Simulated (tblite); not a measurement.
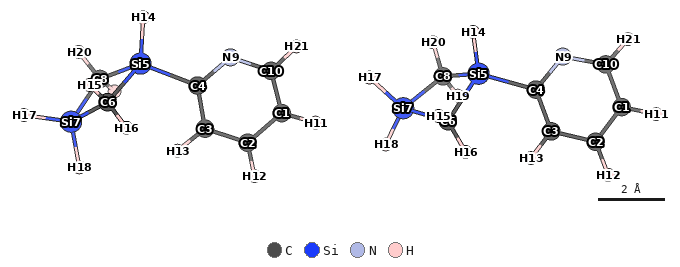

Two geometries of C₇H₁₁NSi₂, drawn at one scale. One is the start of a relaxation, the other its converged end. Style: ball-and-stick. Shown at a tilt.

Level of theory: GFN2-xTB geometry optimisation, gas phase in tblite 0.8.0. 

Question: Which geometry has the lower energy?

Answer: The left one is the relaxed one. The atom that moves furthest after the best rigid fit is H18 (1.32 Å). Largest moves by element: H 1.32 Å, C 0.67 Å, N 0.56 Å, Si 0.48 Å. Near-neighbour distances that change, for instance: Si5–C6 1.866 → 1.925 Å, C6–Si7 1.873 → 1.918 Å, C4–Si5 1.844 → 1.889 Å, N9–C10 1.359 → 1.320 Å. Among the angles between lasting bonds that change: H19–C8–H20 116.2° → 106.4°, H15–C6–H16 114.4° → 106.4°, N9–C10–H21 122.9° → 115.5°. Among other motions, torsion angles change about C4–Si5 by about 45°. After 181 geometry steps the energy has fallen by 67.5 kJ/mol.

The GFN2-xTB geometry optimisation behind this (21 atoms in its input) needed 2 s (wall time) on one thread of Arm Neoverse V1, with a peak memory of 0.18 GiB. The host was shared with other jobs, which can slow a run.
